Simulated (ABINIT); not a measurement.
## ReS$_{2}$: phonons q calculation

The run: phonons q calculation of ReS$_{2}$ (Fm-3m, 3 atoms in the cell). Method and program: Kohn-Sham DFT of a periodic cell, r2SCAN, PseudoDojo NC SR LDA v0.4 stringent (ABINIT 10.8.3).

The structure was built on a prototype by a generator; it need not be a known phase.

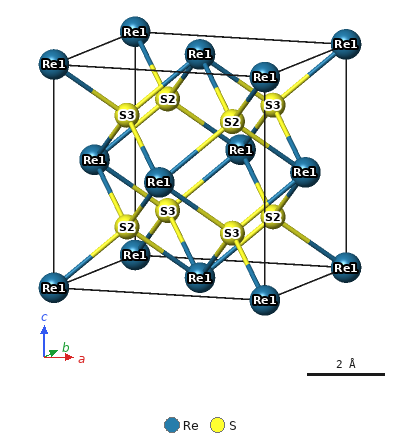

Fig. 1: The structure as given in the input (ball-and-stick view of the cell 4 times as large as that of the calculation, set on its symmetry axes, seen slightly off an axis; atoms are numbered from 1 in the order of the input). An atom can appear more than once, as a periodic image.

**Input**
```
# Datasets
ndtset 2

# Pseudopotentials
pp_dirpath "./"
pseudos "Re.upf, S.upf"

# Structure
acell 7.9425563129 7.9425563129 7.9425563129
rprim
     0.0000000000     0.7071067812     0.7071067812
     0.7071067812     0.0000000000     0.7071067812
     0.7071067812     0.7071067812     0.0000000000
ntypat 2
znucl 75 16
natom 3
typat 1 2 2
xred
            0.0            0.0            0.0
            1/4            1/4            1/4
            3/4            3/4            3/4

# Plane-wave basis
ecut 30.0

# k points
ngkpt 4 4 4
nshiftk 4
shiftk
     0.5000000000     0.5000000000     0.5000000000
     0.5000000000     0.0000000000     0.0000000000
     0.0000000000     0.5000000000     0.0000000000
     0.0000000000     0.0000000000     0.5000000000

# Exchange and correlation
ixc -497498

# Bands and occupations
nband 22
occopt 3
tsmear 0.05 eV

# SCF cycle
nstep 50

# Output
prteig 0
prtebands 0
prtwf 0
prtden 0
prtpot 0

# Dataset 1: ground state
kptopt1 1
tolvrs1 1.0e-15
prtwf1 1
tolwfr1 1.0e-14
nbdbuf1 4
nline1 6

# Dataset 2: atomic displacements at q = 0.5 0.25 0.75
rfphon2 1
rfatpol2 1 3
rfdir2 1 1 1
getwfk2 1
kptopt2 3
nqpt2 1
qpt2 1/2 1/4 3/4
tolvrs2 1.0e-8

# Other
usekden 1
```

Run on 1 thread of AMD EPYC (Zen 5), 32 GiB of memory available, shared host.

Launch command:
```bash
abinit run.abi > log 2>&1
```

**Output**
```
.Version 10.8.3 of ABINIT
 DATASET    1 : space group Fm -3 m (#225); Bravais cF (face-center cubic)
================================================================================
 Values of the parameters that define the memory need for DATASET  1.
     intxc =       0    ionmov =       0      iscf =       7    lmnmax =       8
     lnmax =       8     mgfft =      40  mpssoang =       4    mqgrid =    3001
     natom =       3  nloc_mem =       1    nspden =       1   nspinor =       1
    nsppol =       1      nsym =      48    n1xccc =    2501    ntypat =       2
    occopt =       3   xclevel =       2
       mpw =        2797          nfft =       64000          nkpt =          10
================================================================================
================================================================================

 DATASET    2 : space group Fm -3 m (#225); Bravais cF (face-center cubic)
================================================================================
 Values of the parameters that define the memory need for DATASET  2 (RF).
     intxc =       0      iscf =       7    lmnmax =       8     lnmax =       8
     mgfft =      40  mpssoang =       4    mqgrid =    3001     natom =       3
  nloc_mem =       1    nspden =       1   nspinor =       1    nsppol =       1
      nsym =      48    n1xccc =    2501    ntypat =       2    occopt =       3
   xclevel =       2
      nfft =       64000          nkpt =         256
================================================================================
================================================================================

--------------------------------------------------------------------------------
------------- Echo of variables that govern the present computation ------------
--------------------------------------------------------------------------------
 -outvars: echo values of preprocessed input variables --------
            acell      7.9425563129E+00  7.9425563129E+00  7.9425563129E+00 Bohr
              amu      1.86207000E+02  3.20660000E+01
             ecut      3.00000000E+01 Hartree
           getwfk1          0
           getwfk2          1
              ixc     -497498
           jdtset        1    2
                       outvar_i_n : Printing only first  50 k-points.
           kptopt1          1
           kptopt2          3
         kptrlatt        4   -4    4     -4    4    4     -4   -4    4
          kptrlen      4.49298834E+01
            natom           3
            nband1         22
            nband2         22
           nbdbuf1          4
           nbdbuf2          2
           ndtset           2
            ngfft          40      40      40
             nkpt1         10
             nkpt2        256
            nline1          6
            nline2          4
             nqpt1          0
             nqpt2          1
            nstep          50
             nsym          48
           ntypat           2
                       prtocc : prtvol=0, do not print more k-points.
           occopt           3
        optdriver1          0
        optdriver2          1
           prtden           0
        prtebands           0
           prteig           0
          prtkden           1
            prtwf1          1
            prtwf2          0
              qpt1     0.00000000E+00  0.00000000E+00  0.00000000E+00
              qpt2     5.00000000E-01  2.50000000E-01  7.50000000E-01
           rfphon1          0
           rfphon2          1
            rprim      0.0000000000E+00  7.0710678120E-01  7.0710678120E-01
                       7.0710678120E-01  0.0000000000E+00  7.0710678120E-01
                       7.0710678120E-01  7.0710678120E-01  0.0000000000E+00
           shiftk      5.00000000E-01  5.00000000E-01  5.00000000E-01
          spgroup         225
           tolvrs1     1.00000000E-15
           tolvrs2     1.00000000E-08
           tolwfr1     1.00000000E-14
           tolwfr2     0.00000000E+00
           tsmear      1.83746611E-03 Hartree
            typat      1  2  2
          usekden           1
                       outvars : Printing only first  50 k-points.
           xangst      0.0000000000E+00  0.0000000000E+00  0.0000000000E+00
                       1.4859918990E+00  1.4859918990E+00  1.4859918990E+00
                       4.4579756970E+00  4.4579756970E+00  4.4579756970E+00
            xcart      0.0000000000E+00  0.0000000000E+00  0.0000000000E+00
                       2.8081177145E+00  2.8081177145E+00  2.8081177145E+00
                       8.4243531434E+00  8.4243531434E+00  8.4243531434E+00
             xred      0.0000000000E+00  0.0000000000E+00  0.0000000000E+00
                       2.5000000000E-01  2.5000000000E-01  2.5000000000E-01
                       7.5000000000E-01  7.5000000000E-01  7.5000000000E-01
            znucl       75.00000   16.00000

================================================================================

 chkinp: Checking input parameters for consistency, jdtset=   1.

 chkinp: Checking input parameters for consistency, jdtset=   2.

--- !ERROR
message: |
    Under a functional that needs tau, the first-order Hamiltonian holds the tau term for the derivative
    with respect to k alone. Action: ask that derivative alone (rfddk or rfelfd 2), or take another functional.
...

Checking consistency of input data against itself revealed some problem(s).
So, stopping. The details of the problem(s) are given in the error file or the standard output file (= "log" file).
In parallel, the details might not even be printed there. Then, try running in sequential to see the details.

--- !ERROR
message: |
    Checking consistency of input data against itself gave 1 inconsistency.
    The details of the problem can be FOUND ABOVE (or in output or log file).
    In parallel, the details might not even be printed there. Then, try running in sequential to see the details.
...
```

**What the run reported**

```json
{"quantity": "outcome", "value": "refused by the program"}
{"quantity": "space group (tolerance 0.01 Å)", "value": "Fm-3m (225)"}
```

Some settings of this run were drawn to be unusual or wrong (ixc set to -497498 (from 7); usekden set to 1). The program refused the input: “Under a functional that needs tau, the first-order Hamiltonian holds the tau term for the derivative with respect to k alone. Action: ask that derivative alone (rfddk or rfelfd 2), or take another functional.”

The ABINIT run behind this lasted 0.22 s of wall time on one thread of AMD EPYC 9R45 (Zen 5). The machine was shared, so the time is rough.
